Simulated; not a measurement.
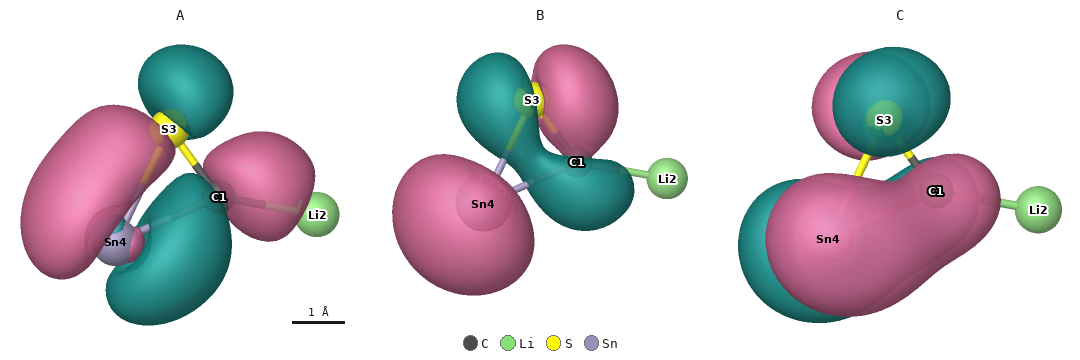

*CLiSSn (SMILES [Li][C]1=[Sn]=[S+]1) (charge +1). Three frontier orbitals at ±0.08 Å⁻³ᐟ² (teal and pink are the two phases), in no order.*

Geometry: B3LYP-D4/def2-TZVP; core potentials replace the inner electrons of Sn.

Computed with isolated molecule in a Gaussian basis; Kohn-Sham density functional theory, functional PBE0.

Order the three orbitals by energy and name them.

B is the HOMO−1 (−12.57 eV). Its weight (Hirshfeld) is mainly on Sn4 (about 50 %), S3 (about 30 %) and C1 (about 20 %); it is symmetric in the molecular plane (an in-plane orbital: σ, lone-pair or in-plane π type). A is the HOMO (−10.13 eV). Its weight (Hirshfeld) is mainly on Sn4 (about 35 %), C1 (about 35 %) and S3 (about 25 %); it is symmetric in the molecular plane (an in-plane orbital: σ, lone-pair or in-plane π type). C is the LUMO (−7.11 eV). It lies mainly on Sn4 (about 50 %), S3 (about 30 %) and C1 (about 20 %); it changes sign across the molecular plane (π type); π-bonding across C1–Sn4; π-antibonding (a node) across C1–S3 and S3–Sn4.

What is the HOMO–LUMO gap?

3.02 eV between the orbital energies.

The run behind this (4 atoms in its input) took 4.2 s of wall time on 2 threads of Arm Neoverse V2. Command: `dft run input.yaml --threads 2 --pin off --max-ram 4350MiB --events-out events.jsonl --progress --plain --runs-dir runs`. The host was shared, and the program was a development build.
